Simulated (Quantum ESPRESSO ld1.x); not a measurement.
System: the Po⁴¹⁺ ion, configuration [Kr] 4d7 (4d3/2: 4, 4d5/2: 3). Theory: Dirac Kohn-Sham, PW91, spin-unpolarised, spherical densities, point nucleus (computed with Quantum ESPRESSO ld1.x 7.5).

```
 &input
    zed=84.0,
    iswitch=1,
    rel=2,
    dft='PW91',
    config='[Kr] 4d7 5s0 5p0 4f0',
    rel_dist='energy',
    verbosity='high',
    lsmall=.true.,
    prefix='ld1',
    max_out_wfc=37,
    file_charge='ld1.rho',
 /
```

Wanted: the large and small radial components of the 4f7/2 spinor.

The spinor has κ = −4: the large component has l = 3 and 0 radial nodes, the small one has l = 4. The small component carries 0.25 % of the norm; ⟨r⟩ = 0.335 bohr and the eigenvalue is −1770 eV.

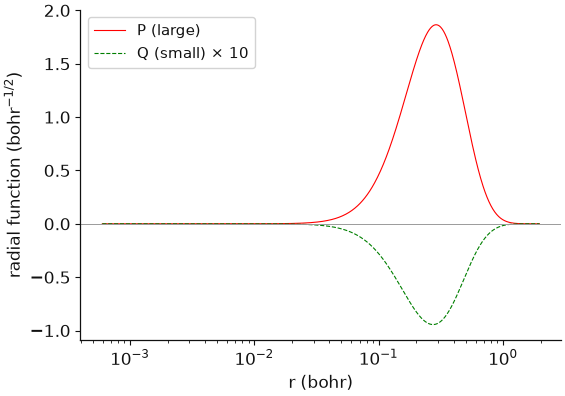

The calculation behind this took 1.6 s on one thread (processor not recorded).
